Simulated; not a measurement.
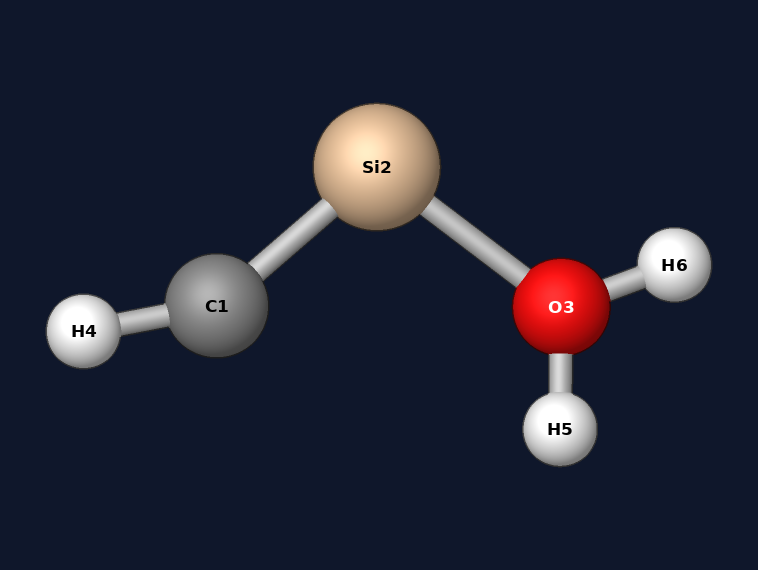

The questions are on Mulliken charges. The species has charge +1 and is a spin singlet. The computed structure is the end point of a PBE0-D4/def2-TZVP optimisation. No frequency run is at hand to confirm it as a minimum. Method: RKS PBE0-D4/def2-TZVP.

List the Mulliken charges.

| atom | value (e) |
| --- | --- |
| C1 | −0.12 |
| Si2 | 0.45 |
| O3 | −0.43 |
| H4 | 0.24 |
| H5 | 0.43 |
| H6 | 0.43 |

Mulliken values depend strongly on the basis set and can even reverse the polarity of a bond.

Run time: the PBE0-D4/def2-TZVP run behind this (6 atoms in its input) took 16 s (wall time) on 2 threads of Arm Neoverse V1. The host was shared, and the program was a development build.
